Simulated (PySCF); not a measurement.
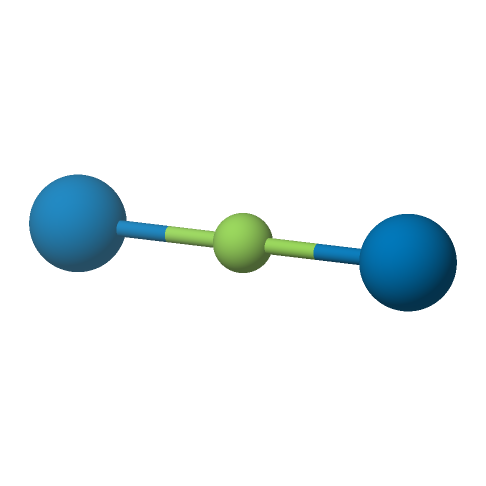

A ball-and-stick model of a molecule. Colours: fluorine green, thallium blue.

The species has charge +1 and is a spin singlet. The geometry was computed by an optimisation with PBE0/def2-TZVP with core potentials.

> Count the atoms of each element.

Tl₂F⁺, 3 atoms: 2 thallium and 1 fluorine.

> Count the bonded pairs by element.

2 F–Tl. Sticks follow a distance rule.

More results for the same structure follow; atom numbers are the same in all pictures, views and colours differ.

### Geometry

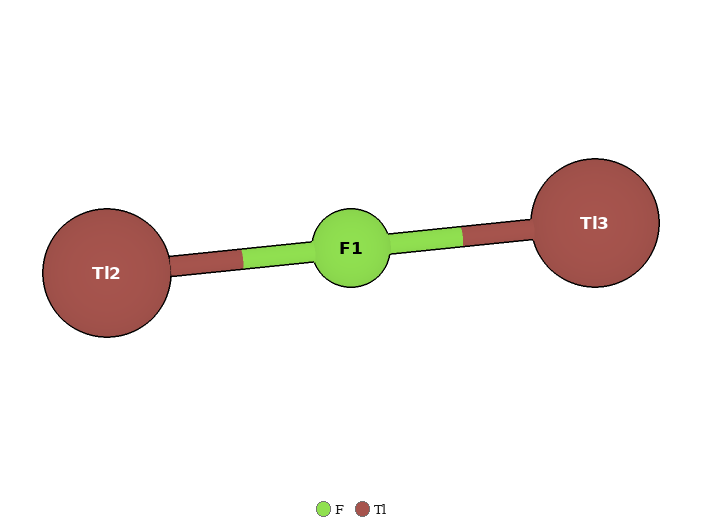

Atoms carry their numbers in the input.

Which atoms are bonded, and how long are the bonds?

```
  bond  length (Å)
F1–Tl2       2.296
F1–Tl3       2.296
```

### Thermal motion

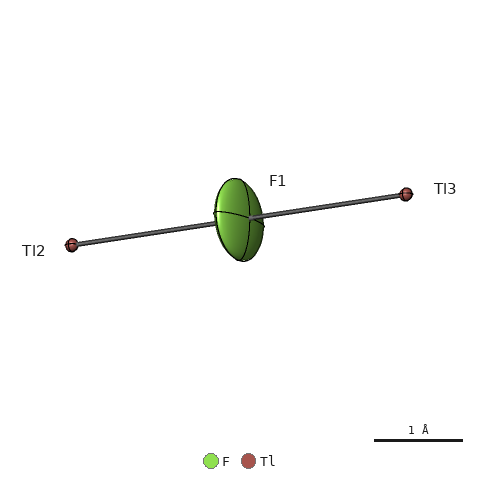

Displacement ellipsoids at the 50 % level, enlarged 2 times, from the internal vibrations of the free molecule (harmonic, no overall translation or rotation; no half-axis is drawn under 0.075 Å). Vibrations computed with RKS-based PBE0, F def2-TZVP, Tl def2-TZVP with ECP60; scalar-relativistic core potentials; density fitting (PySCF 2.14.0). Temperature: 100 K.

> Which atom has the largest mean-square displacement?

F1, with U_eq = 0.0166 Å².

List U_eq and the three principal root-mean-square amplitudes for each kind of atom.

```
    atom  U_eq (Å²)   rms amplitudes (Å)
      F1     0.0166  0.047, 0.154, 0.154
Tl2, Tl3    0.00026  0.007, 0.007, 0.026
```

### Electronic properties

Level of theory: RKS-based PBE0, F def2-TZVP, Tl def2-TZVP with ECP60; scalar-relativistic core potentials; density fitting (PySCF 2.14.0).

> What is the HOMO energy (Kohn–Sham orbital)?

−12.71 eV.

> Estimate the HOMO–LUMO gap.

7.25 eV.

> What is the ideal-gas entropy at 298 K (rigid rotor, harmonic)?

324.5 J/(mol K).

> What is the mean static polarisability?

59.7 bohr³.

### Charges

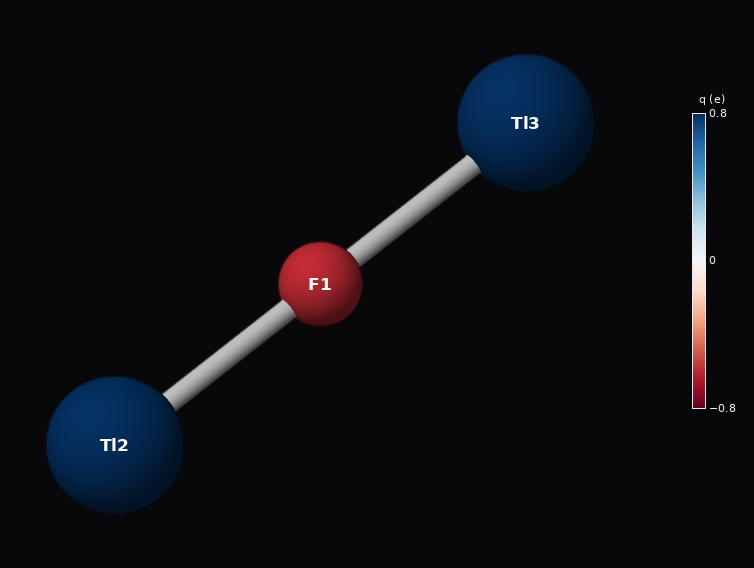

Atoms are coloured by their Mulliken charges. Method: RKS-based PBE0, F def2-TZVP, Tl def2-TZVP with ECP60; scalar-relativistic core potentials; density fitting (PySCF 2.14.0).

List the Mulliken charges.

```json
{"atom": "F1", "value (e)": "−0.60"}
{"atom": "Tl2", "value (e)": "0.80"}
{"atom": "Tl3", "value (e)": "0.80"}
```

Mulliken values depend strongly on the basis set and can even reverse the polarity of a bond.

The PySCF run behind this (3 atoms in its input) took 18 s on 4 threads (processor not recorded).
